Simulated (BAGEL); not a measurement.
**RI-MP2/def2-SVPD (density fitting with qzvpp-jkfit) run of C3H2FN (SMILES C=C(F)C#N)**

Aim: the energy change on altering one bond length of C3H2FN at RI-MP2/def2-SVPD (density fitting with qzvpp-jkfit), from 2 runs. 

The results are computed with BAGEL 1.2.2.

2 further runs of the same task are left out: 2 set aside as unsound or not needed.

**1. The molecule**

The species is C3H2FN (7 atoms), meant as a singlet with charge 0. SMILES: `C=C(F)C#N`. The shape is that of a GFN2-xTB optimisation.

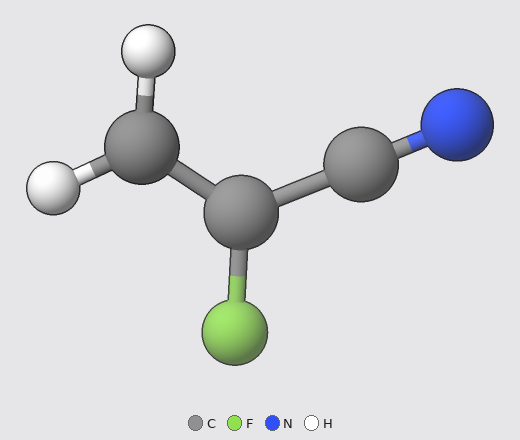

Viewed from a chosen angle; carbon grey, fluorine green, nitrogen blue, hydrogen white.

**2. A single-point energy at RI-MP2/def2-SVPD (density fitting with qzvpp-jkfit)**

File input.json:

```json
{ "bagel": [

{
  "title": "molecule",
  "basis": "def2-svpd.json",
  "df_basis": "qzvpp-jkfit",
  "angstrom": true,
  "geometry": [
    { "atom": "C", "xyz": [    0.811480,   -0.135480,    0.675270 ] },
    { "atom": "C", "xyz": [   -0.170530,   -0.354170,   -0.189770 ] },
    { "atom": "F", "xyz": [   -0.473520,   -1.597990,   -0.604850 ] },
    { "atom": "C", "xyz": [   -0.979290,    0.671270,   -0.750470 ] },
    { "atom": "N", "xyz": [   -1.623990,    1.504920,   -1.196950 ] },
    { "atom": "H", "xyz": [    1.043180,    0.862200,    0.998460 ] },
    { "atom": "H", "xyz": [    1.392680,   -0.950760,    1.068310 ] }
  ]
},
{ "title": "hf" },
{ "title": "mp2", "ncore": 5 }

]}
```

The basis set def2-SVPD is read from a file made from the Basis Set Exchange's data (not shown).

Run with:

```console
$ BAGEL_NUM_THREADS=1 BAGEL input.json > input.out
```

What it wrote:

```text
* using 1 threads per process

  ===============================================================
  ===============================================================

  *** Geometry ***

  { "atom" : "C", "xyz" : [      1.533475,     -0.256020,      1.276075 ] },
  { "atom" : "C", "xyz" : [     -0.322255,     -0.669284,     -0.358613 ] },
  { "atom" : "F", "xyz" : [     -0.894823,     -3.019763,     -1.143001 ] },
  { "atom" : "C", "xyz" : [     -1.850590,      1.268516,     -1.418183 ] },
  { "atom" : "N", "xyz" : [     -3.068896,      2.843887,     -2.261908 ] },
  { "atom" : "H", "xyz" : [      1.971324,      1.629322,      1.886816 ] },
  { "atom" : "H", "xyz" : [      2.631784,     -1.796676,      2.018813 ] },

  Number of auxiliary basis functions:      415

  Since a DF basis is specified, we compute 2- and 3-index integrals:
    o Being stored without compression. Storage requirement is 0.047 GB

  Number of basis functions:      119
  Number of electrons      :       36

    * METHOD: MOLECULE                             0.66

  *** RHF ***

  === Nuclear Repulsion ===
   142.2618623966

      * DIIS with orbital gradients will be used.

  === RHF iteration (def2-svpd.json) ===
      0       -268.14449498          0.01810964           0.15
      1       -268.28043009          0.01477077           0.15
      2       -268.40371053          0.00218610           0.15
      3       -268.40704515          0.00105493           0.16
      4       -268.40787771          0.00022279           0.16
      5       -268.40792697          0.00008640           0.15
      6       -268.40793690          0.00003399           0.15
      7       -268.40793907          0.00001366           0.12
      8       -268.40793934          0.00000705           0.11
      9       -268.40793941          0.00000420           0.09
     10       -268.40793944          0.00000259           0.09
     11       -268.40793946          0.00000099           0.10
     12       -268.40793946          0.00000047           0.10
     13       -268.40793946          0.00000022           0.11
     14       -268.40793946          0.00000010           0.14
     15       -268.40793946          0.00000005           0.16
     16       -268.40793946          0.00000003           0.15
     17       -268.40793946          0.00000002           0.10
     18       -268.40793946          0.00000001           0.09
    * SCF iteration converged.

    * Permanent dipole moment:
           (   -1.110175,     0.368411,    -0.901506) a.u.

    * METHOD: HF                                   2.83

  *** RHF ***

  === Nuclear Repulsion ===
   142.2618623966

      * DIIS with orbital gradients will be used.

  === RHF iteration (def2-svpd.json) ===
      0       -268.40793946          0.00000001           0.13
    * SCF iteration converged.

    * Permanent dipole moment:
           (   -1.110175,     0.368410,    -0.901506) a.u.

  === DF-MP2 calculation ===

    * freezing 5 orbitals
    * 3-index integral transformation done
    * assembly done

      MP2 correlation energy:   -0.7476956210      0.14

      MP2 total energy:       -269.1556350811

    * METHOD: MP2                                  0.42

  ===============================================================
```

It took 4.5 s on 1 thread of Intel Xeon at 2.50GHz (Skylake/Cascade Lake), shared host.

**3. The distorted shape at the same level**

File calc.json:

```json
{ "bagel": [

{
  "title": "molecule",
  "basis": "def2-svpd.json",
  "df_basis": "qzvpp-jkfit",
  "angstrom": true,
  "geometry": [
    { "atom": "C", "xyz": [    0.776728,   -0.285119,    0.626796 ] },
    { "atom": "C", "xyz": [   -0.205282,   -0.503809,   -0.238244 ] },
    { "atom": "F", "xyz": [   -0.508272,   -1.747629,   -0.653324 ] },
    { "atom": "C", "xyz": [   -1.014042,    0.521631,   -0.798944 ] },
    { "atom": "N", "xyz": [   -1.658742,    1.355281,   -1.245424 ] },
    { "atom": "H", "xyz": [    1.043180,    0.862200,    0.998460 ] },
    { "atom": "H", "xyz": [    1.357928,   -1.100399,    1.019836 ] }
  ]
},
{
  "title": "hf"
},
{
  "title": "mp2",
  "ncore": 5
}

]}
```

The basis set def2-SVPD is read from a file made from the Basis Set Exchange's data (not shown).

Run with:

```console
$ BAGEL_NUM_THREADS=1 BAGEL calc.json > calc.out
```

What it wrote:

```text
* using 1 threads per process

  ===============================================================
  ===============================================================

  *** Geometry ***

  { "atom" : "C", "xyz" : [      1.467803,     -0.538797,      1.184473 ] },
  { "atom" : "C", "xyz" : [     -0.387927,     -0.952061,     -0.450216 ] },
  { "atom" : "F", "xyz" : [     -0.960495,     -3.302540,     -1.234603 ] },
  { "atom" : "C", "xyz" : [     -1.916262,      0.985740,     -1.509785 ] },
  { "atom" : "N", "xyz" : [     -3.134568,      2.561110,     -2.353510 ] },
  { "atom" : "H", "xyz" : [      1.971324,      1.629322,      1.886816 ] },
  { "atom" : "H", "xyz" : [      2.566112,     -2.079453,      1.927211 ] },

  Number of auxiliary basis functions:      415

  Since a DF basis is specified, we compute 2- and 3-index integrals:
    o Being stored without compression. Storage requirement is 0.047 GB

  Number of basis functions:      119
  Number of electrons      :       36

    * METHOD: MOLECULE                             0.55

  *** RHF ***

  === Nuclear Repulsion ===
   141.6588323895

      * DIIS with orbital gradients will be used.

  === RHF iteration (def2-svpd.json) ===
      0       -268.12888067          0.01795694           0.17
      1       -268.26742421          0.01467238           0.16
      2       -268.39031191          0.00217034           0.15
      3       -268.39365042          0.00106091           0.14
      4       -268.39447085          0.00021429           0.15
      5       -268.39451479          0.00007829           0.14
      6       -268.39452264          0.00002922           0.14
      7       -268.39452410          0.00001089           0.15
      8       -268.39452426          0.00000558           0.16
      9       -268.39452430          0.00000332           0.14
     10       -268.39452432          0.00000201           0.14
     11       -268.39452433          0.00000080           0.16
     12       -268.39452433          0.00000040           0.15
     13       -268.39452433          0.00000019           0.16
     14       -268.39452433          0.00000008           0.15
     15       -268.39452433          0.00000004           0.14
     16       -268.39452433          0.00000003           0.14
     17       -268.39452433          0.00000001           0.14
     18       -268.39452433          0.00000001           0.16
    * SCF iteration converged.

    * Permanent dipole moment:
           (   -1.115599,     0.362712,    -0.906847) a.u.

    * METHOD: HF                                   3.28

  *** RHF ***

  === Nuclear Repulsion ===
   141.6588323895

      * DIIS with orbital gradients will be used.

  === RHF iteration (def2-svpd.json) ===
      0       -268.39452433          0.00000000           0.13
    * SCF iteration converged.

    * Permanent dipole moment:
           (   -1.115598,     0.362712,    -0.906847) a.u.

  === DF-MP2 calculation ===

    * freezing 5 orbitals
    * 3-index integral transformation done
    * assembly done

      MP2 correlation energy:   -0.7499512012      0.15

      MP2 total energy:       -269.1444755284

    * METHOD: MP2                                  0.47

  ===============================================================
```

Wall time 4.8 s (1 thread of Intel Xeon at 2.50GHz (Skylake/Cascade Lake), shared host).

**4. Results**

At RI-MP2/def2-SVPD (density fitting with qzvpp-jkfit), 5 core orbitals frozen:

| quantity | value |
| --- | --- |
| first shape: total energy | -269.15564 Eh |
| first shape: correlation energy (5 core orbitals frozen) | -747.7 mEh |
| distorted shape: total energy | -269.14448 Eh |
| distorted shape: correlation energy (5 core orbitals frozen) | -750.0 mEh |
| energy change with the C1–H6 bond stretched from 1.074 to 1.235 Å | 0.304 eV |

**Reading.** With the C1–H6 bond stretched from 1.074 to 1.235 Å the energy rises by 0.30 eV (29.3 kJ/mol). The first shape isn't relaxed at this level, so the change isn't measured from a minimum.
